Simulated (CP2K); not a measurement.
**IPEA1-xTB run of SiH4S2O (SMILES O[SiH](S)S)**

Aim: the energy change on altering one bond length of SiH4S2O at IPEA1-xTB, from 2 runs. 

The calculation is run with CP2K 2026.2.

2 further runs of the same task are left out: 2 set aside as unsound or not needed.

**1. The structure to begin with**

The species is SiH4S2O (8 atoms), meant as a singlet with charge 0. As SMILES, `O[SiH](S)S`. The coordinates come from a GFN2-xTB relaxation. This is one conformer, not always the lowest.

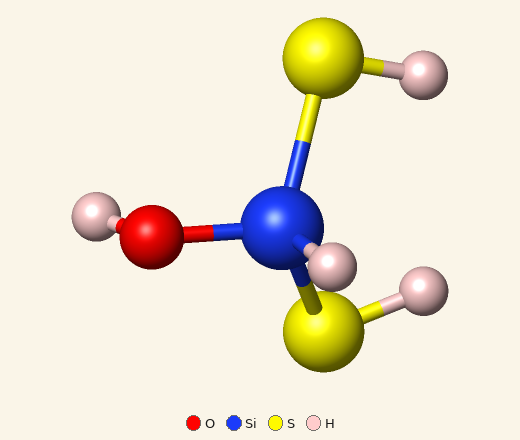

The structure, seen from a chosen angle (oxygen red, silicon blue, sulfur yellow, hydrogen pink).

**2. Energy and forces at IPEA1-xTB**

File qs.inp:

```
&GLOBAL
  PROJECT qs
  RUN_TYPE ENERGY_FORCE
  PRINT_LEVEL MEDIUM
&END
&FORCE_EVAL
  METHOD Quickstep
  &DFT
    &QS
      METHOD XTB
      EPS_DEFAULT 1.0E-10
      &XTB
        GFN_TYPE TBLITE
        &TBLITE
          METHOD IPEA1
        &END
        CHECK_ATOMIC_CHARGES F
      &END
    &END
    &POISSON
      PERIODIC NONE
      POISSON_SOLVER ANALYTIC
    &END
    &SCF
      SCF_GUESS ATOMIC
      EPS_SCF 1.0E-07
      MAX_SCF 150
      ADDED_MOS 2
      &DIAGONALIZATION
        ALGORITHM STANDARD
      &END
      &MIXING
        METHOD DIRECT_P_MIXING
        ALPHA 0.4
      &END
    &END
    &PRINT
      &MOMENTS
        PERIODIC F
        REFERENCE COM
        MAX_MOMENT 1
      &END
      &MO ON
        ENERGIES T
        OCCUPATION_NUMBERS T
        NDIGITS 6
        &EACH
          QS_SCF 0
        &END
        ADD_LAST NUMERIC
      &END
      &HIRSHFELD OFF
      &END
    &END
  &END
  &SUBSYS
    &CELL
      ABC 15.3 15.6 14.9
      PERIODIC NONE
    &END
    &COORD
      O      6.626840     9.575250     6.855660
      Si     7.400080     8.470500     7.727480
      S      9.026930     7.669010     6.562870
      S      6.014230     6.916870     8.286780
      H      6.200440     9.391160     6.021650
      H      7.875860     9.201080     8.878350
      H      9.285770     6.618020     7.325890
      H      6.908490     6.024750     8.686770
    &END
  &END
  &PRINT
    &FORCES ON
    &END
  &END
&END
```

Run with:

```console
$ OMP_NUM_THREADS=1 cp2k.psmp -i qs.inp > qs.out 2>&1
```

Standard output:

```text
CP2K| version string:                                       CP2K version 2026.2
[...]
 GLOBAL| Method name                                                        CP2K
[...]
 GLOBAL| Run type                                                   ENERGY_FORCE
[...]
                             - Atoms:                                          8
[...]
                             - Spherical basis functions:                     40
[...]
 Number of electrons:                                                         26
[...]
  *** SCF run converged in    16 steps ***
[...]
  Fermi energy:                                                -0.25923622607770
[...]
 TB_DIPOLE| Moment [Debye]          0.20462413      -0.64695854       0.06181713
 TB_DIPOLE| Derivative [a.u.]       0.00000000       0.00000000       0.00000000
[...]
 ENERGY| Total FORCE_EVAL ( QS ) energy [hartree]            -16.594322138373716
 FORCES| Atomic forces [hartree/bohr]
 FORCES|   Atom     x               y               z               |f|
 FORCES|      1  1.15607092E-02 -3.01618266E-02  6.98432300E-03   3.30479432E-02
 FORCES|      2 -4.95724312E-03 -9.72045182E-04 -8.97385976E-03   1.02980236E-02
 FORCES|      3 -1.23757780E-02 -3.10796517E-04  1.96185698E-02   2.31979473E-02
 FORCES|      4  2.20272316E-02  8.05239901E-03  1.74802505E-04   2.34535843E-02
 FORCES|      5 -5.02969907E-03  1.51912059E-02 -2.07344372E-03   1.61359777E-02
 FORCES|      6 -2.88764620E-03 -3.80646733E-03 -6.69568501E-03   8.22556332E-03
 FORCES|      7 -4.18104470E-04  6.79447496E-03 -6.53497873E-03   9.43640018E-03
 FORCES|      8 -7.91946983E-03  5.21305578E-03 -2.49972809E-03   9.80523297E-03
 FORCES| Sum     2.25514052E-17  3.90312782E-17  5.63785130E-17
 FORCES| Total atomic force                                       7.21840930E-17
[...]
```

It took 0.28 s on 1 thread of Arm Neoverse V1, shared host.

**3. The distorted shape, same level**

File gas.inp:

```
&GLOBAL
   PROJECT gas
   RUN_TYPE ENERGY_FORCE
   PRINT_LEVEL MEDIUM
&END
&FORCE_EVAL
   METHOD QUICKSTEP
   &DFT
      CHARGE 0
      MULTIPLICITY 1
      &QS
         METHOD XTB
         EPS_DEFAULT 1.0E-10
         &XTB
            GFN_TYPE TBLITE
            &TBLITE
               METHOD IPEA1
            &END
            CHECK_ATOMIC_CHARGES F
         &END
      &END
      &POISSON
         PERIODIC NONE
         POISSON_SOLVER ANALYTIC
      &END
      &SCF
         SCF_GUESS ATOMIC
         EPS_SCF 1.0E-07
         MAX_SCF 150
         ADDED_MOS 2
         &DIAGONALIZATION
            ALGORITHM STANDARD
         &END
         &MIXING
            METHOD DIRECT_P_MIXING
            ALPHA 0.4
         &END
      &END
      &PRINT
         &MOMENTS
            PERIODIC F
            REFERENCE COM
            MAX_MOMENT 1
         &END
         &MO ON
            ENERGIES T
            OCCUPATION_NUMBERS T
            NDIGITS 6
            &EACH
               QS_SCF 0
            &END
            ADD_LAST NUMERIC
         &END
         &HIRSHFELD OFF
         &END
      &END
   &END
   &SUBSYS
      &CELL
         ABC [angstrom] 15.3 15.6 14.7
         PERIODIC NONE
      &END
      &COORD
         O      6.626840     9.575250     6.813218
         Si     7.400080     8.470500     7.685038
         S      9.026930     7.669010     6.520428
         S      6.014230     6.916870     8.244338
         H      6.200440     9.391160     5.979208
         H      7.828270     9.128003     8.720791
         H      9.285770     6.618020     7.283448
         H      6.908490     6.024750     8.644328
      &END
   &END
   &PRINT
      &FORCES ON
      &END
   &END
&END
```

Run with:

```console
$ OMP_NUM_THREADS=1 cp2k.psmp -i gas.inp > gas.out 2>&1
```

Standard output:

```text
CP2K| version string:                                       CP2K version 2026.2
[...]
 GLOBAL| Method name                                                        CP2K
[...]
 GLOBAL| Run type                                                   ENERGY_FORCE
[...]
                             - Atoms:                                          8
[...]
                             - Spherical basis functions:                     40
[...]
 Number of electrons:                                                         26
[...]
  *** SCF run converged in    16 steps ***
[...]
  Fermi energy:                                                -0.26103770560420
[...]
 TB_DIPOLE| Moment [Debye]          0.21570111      -0.58679200       0.10724508
 TB_DIPOLE| Derivative [a.u.]       0.00000000       0.00000000       0.00000000
[...]
 ENERGY| Total FORCE_EVAL ( QS ) energy [hartree]            -16.585072264530826
 FORCES| Atomic forces [hartree/bohr]
 FORCES|   Atom     x               y               z               |f|
 FORCES|      1  9.61028864E-03 -2.94779601E-02  3.85683645E-03   3.12439269E-02
 FORCES|      2 -3.49142420E-02 -4.87139889E-02 -8.21953462E-02   1.01725768E-01
 FORCES|      3 -1.18462066E-02 -1.19361625E-03  1.81768957E-02   2.17291709E-02
 FORCES|      4  2.09243222E-02  6.75994800E-03 -3.32736921E-04   2.19917001E-02
 FORCES|      5 -5.28332062E-03  1.53776179E-02 -2.43068768E-03   1.64405855E-02
 FORCES|      6  2.98872840E-02  4.53776784E-02  7.20908542E-02   9.02744410E-02
 FORCES|      7 -4.30823742E-04  6.72794542E-03 -6.60503683E-03   9.43808085E-03
 FORCES|      8 -7.94730192E-03  5.14237549E-03 -2.56077880E-03   9.80618282E-03
 FORCES| Sum    -2.51534904E-16  3.12250226E-17  1.98625838E-16
 FORCES| Total atomic force                                       3.22020238E-16
[...]
```

It took 0.28 s on 1 thread of Arm Neoverse V1, shared host.

**4. Results**

At IPEA1-xTB:

| quantity | value |
| --- | --- |
| first shape: total energy | -16.59432 Eh |
| first shape: dipole moment (from atomic charges alone) | 0.68 D |
| first shape: HOMO energy | -11.16 eV |
| first shape: LUMO energy | -6.16 eV |
| first shape: HOMO–LUMO gap | 5.00 eV |
| first shape: largest force on an atom | 1.699 eV/Å |
| distorted shape: total energy | -16.58507 Eh |
| distorted shape: dipole moment (from atomic charges alone) | 0.63 D |
| distorted shape: HOMO energy | -11.16 eV |
| distorted shape: LUMO energy | -6.21 eV |
| distorted shape: HOMO–LUMO gap | 4.95 eV |
| distorted shape: largest force on an atom | 5.231 eV/Å |
| energy change with the Si2–H6 bond shortened from 1.444 to 1.299 Å | 0.252 eV |

**Reading.** With the Si2–H6 bond shortened from 1.444 to 1.299 Å the energy rises by 0.25 eV (5.8 kcal/mol). The first shape isn't relaxed at this level, so the change isn't measured from a minimum. The largest force (first shape) is 1.70 eV/Å: the shape isn't a stationary point for this species at this level. The dipole (first shape) comes from point charges on the atoms alone, without atomic dipoles, so it is partial. The dipole (distorted shape) comes from point charges on the atoms alone, without atomic dipoles, so it is partial.
